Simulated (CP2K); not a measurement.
# GFN0-xTB run of CH8BGeNO (SMILES CB(N)[O][GeH3])

What is the energy change on altering one bond length of CH8BGeNO at GFN0-xTB? 

Program for the calculation: CP2K 2026.2.

1 further run of the same task is left out (it didn't finish).

**1. The system as given**

The species is CH8BGeNO (13 atoms), meant as a singlet with charge 0. SMILES: `CB(N)[O][GeH3]`. Geometry: a rough force-field guess. This is one conformer, not always the lowest.

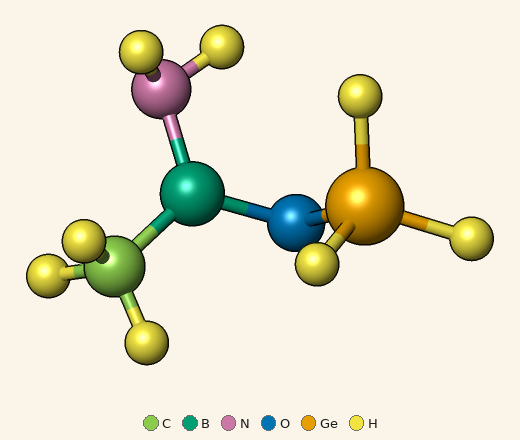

Viewed from a chosen angle; carbon green, boron teal, nitrogen pink, oxygen blue, germanium amber, hydrogen yellow.

**2. A single-point energy at GFN0-xTB**

molecule.inp

```
&GLOBAL
  PROJECT_NAME molecule
  RUN_TYPE ENERGY
  PRINT_LEVEL MEDIUM
&END

&FORCE_EVAL
  METHOD QUICKSTEP
  &DFT
    ! Quickstep
    &QS
      METHOD XTB
      EPS_DEFAULT 1.0E-10
      &XTB
        GFN_TYPE 0
        CHECK_ATOMIC_CHARGES F
      &END
    &END
    &POISSON
      PERIODIC NONE
      POISSON_SOLVER ANALYTIC
    &END
    &SCF
      SCF_GUESS ATOMIC
      EPS_SCF 1.0E-06
      MAX_SCF 150
      ADDED_MOS 2
      &DIAGONALIZATION
        ALGORITHM STANDARD
      &END
      &MIXING
        METHOD DIRECT_P_MIXING
        ALPHA 0.4
      &END
      &SMEAR ON
        METHOD FERMI_DIRAC
        ELECTRONIC_TEMPERATURE [K] 300
      &END
    &END
    &PRINT
      &MOMENTS
        PERIODIC F
        REFERENCE COM
        MAX_MOMENT 1
      &END
      &MO ON
        ENERGIES T
        OCCUPATION_NUMBERS T
        NDIGITS 6
        &EACH
          QS_SCF 0
        &END
        ADD_LAST NUMERIC
      &END
      &HIRSHFELD OFF
      &END
    &END
  &END
  ! atoms, cell and kinds
  &SUBSYS
    &CELL
      ABC 14.2 14.2 14.3
      PERIODIC NONE
    &END
    &COORD
      C      5.702350     8.049550     7.990100
      B      7.162150     7.920850     7.516000
      N      8.259250     8.366450     8.430000
      O      7.544150     7.432450     6.171400
      Ge     7.643050     5.638850     6.337800
      H      5.454150     9.177650     8.204400
      H      4.999050     7.759950     7.173900
      H      5.512550     7.500650     8.880100
      H      9.200950     8.193350     7.999300
      H      8.263850     7.740550     9.303300
      H      7.960450     5.022350     4.996700
      H      6.333550     5.046350     6.897800
      H      8.743250     5.350150     7.328000
    &END
  &END
&END
```

On the command line:

```bash
OMP_NUM_THREADS=1 cp2k.psmp -i molecule.inp -o molecule.out
```

Standard output:

```text
CP2K| version string:                                       CP2K version 2026.2
[...]
 GLOBAL| Method name                                                        CP2K
[...]
 GLOBAL| Run type                                                         ENERGY
[...]
                             - Atoms:                                         13
[...]
                             - Spherical basis functions:                     41
[...]
 Number of electrons:                                                         30
[...]
  Fermi energy:                                                -0.26281076363972
[...]
 TB_DIPOLE| Moment [Debye]         -0.27416646      -1.62126630       0.70231801
 TB_DIPOLE| Derivative [a.u.]       0.00000000       0.00000000       0.00000000
[...]
 ENERGY| Total FORCE_EVAL ( QS ) energy [hartree]            -16.218912061374319
[...]
```

Wall time 0.88 s (1 thread of Intel Xeon 6975P-C (Granite Rapids), shared host); peak memory 0.19 GiB.

**3. The distorted shape**

calc.inp

```
&GLOBAL
    PROJECT_NAME calc
    RUN_TYPE ENERGY
    PRINT_LEVEL MEDIUM
&END

&FORCE_EVAL
    METHOD QS
    &DFT
        CHARGE 0
        MULTIPLICITY 1
        &QS
            METHOD XTB
            EPS_DEFAULT 1.0E-10
            &XTB
                GFN_TYPE 0
                CHECK_ATOMIC_CHARGES F
            &END
        &END
        &POISSON
            PERIODIC NONE
            POISSON_SOLVER ANALYTIC
        &END
        &SCF
            SCF_GUESS ATOMIC
            EPS_SCF 1.0E-06
            MAX_SCF 150
            ADDED_MOS 2
            &DIAGONALIZATION
                ALGORITHM STANDARD
            &END
            &MIXING
                METHOD DIRECT_P_MIXING
                ALPHA 0.4
            &END
            &SMEAR ON
                METHOD FERMI_DIRAC
                ELECTRONIC_TEMPERATURE [K] 300
            &END
        &END
        &PRINT
            &MOMENTS
                PERIODIC F
                REFERENCE COM
                MAX_MOMENT 1
            &END
            &MO ON
                ENERGIES T
                OCCUPATION_NUMBERS T
                NDIGITS 6
                &EACH
                    QS_SCF 0
                &END
                ADD_LAST NUMERIC
            &END
            &HIRSHFELD OFF
            &END
        &END
    &END
    &SUBSYS
        &CELL
            ABC [angstrom] 14.1 14.2 14.2
            PERIODIC NONE
        &END
        &COORD
            C      5.707194     8.049550     7.985791
            B      7.166994     7.920850     7.511691
            N      8.154406     8.321899     8.334309
            O      7.548994     7.432450     6.167091
            Ge     7.647894     5.638850     6.333491
            H      5.458994     9.177650     8.200091
            H      5.003894     7.759950     7.169591
            H      5.517394     7.500650     8.875791
            H      9.096106     8.148799     7.903609
            H      8.159006     7.695999     9.207609
            H      7.965294     5.022350     4.992391
            H      6.338394     5.046350     6.893491
            H      8.748094     5.350150     7.323691
        &END
    &END
&END
```

On the command line:

```bash
OMP_NUM_THREADS=1 cp2k.psmp calc.inp > calc.out
```

Standard output:

```text
CP2K| version string:                                       CP2K version 2026.2
[...]
 GLOBAL| Method name                                                        CP2K
[...]
 GLOBAL| Run type                                                         ENERGY
[...]
                             - Atoms:                                         13
[...]
                             - Spherical basis functions:                     41
[...]
 Number of electrons:                                                         30
[...]
  Fermi energy:                                                -0.24993340500003
[...]
 TB_DIPOLE| Moment [Debye]          0.51974840      -1.30134317       1.48668573
 TB_DIPOLE| Derivative [a.u.]       0.00000000       0.00000000       0.00000000
[...]
 ENERGY| Total FORCE_EVAL ( QS ) energy [hartree]            -16.213568274649916
[...]
```

Wall time 0.86 s (1 thread of Intel Xeon 6975P-C (Granite Rapids), shared host); peak memory 0.19 GiB.

**4. Outcome**

At GFN0-xTB:

| quantity | value |
| --- | --- |
| first shape: total energy | -16.21891 Eh |
| first shape: dipole moment (from atomic charges alone) | 1.79 D |
| first shape: HOMO energy | -11.66 eV |
| first shape: LUMO energy | -6.26 eV |
| first shape: HOMO–LUMO gap | 5.40 eV |
| first shape: dispersion energy | -10.18 kJ/mol |
| distorted shape: total energy | -16.21357 Eh |
| distorted shape: dipole moment (from atomic charges alone) | 2.04 D |
| distorted shape: HOMO energy | -11.63 eV |
| distorted shape: LUMO energy | -5.91 eV |
| distorted shape: HOMO–LUMO gap | 5.73 eV |
| distorted shape: dispersion energy | -10.30 kJ/mol |
| energy change with the B2–N3 bond shortened from 1.496 to 1.346 Å | 0.145 eV |

**Reading.** With the B2–N3 bond shortened from 1.496 to 1.346 Å the energy rises by 0.15 eV (3.4 kcal/mol). The first shape isn't relaxed at this level, so the change isn't measured from a minimum. The dipole (first shape) comes from point charges on the atoms alone, without atomic dipoles, so it is partial. The dipole (distorted shape) comes from point charges on the atoms alone, without atomic dipoles, so it is partial.
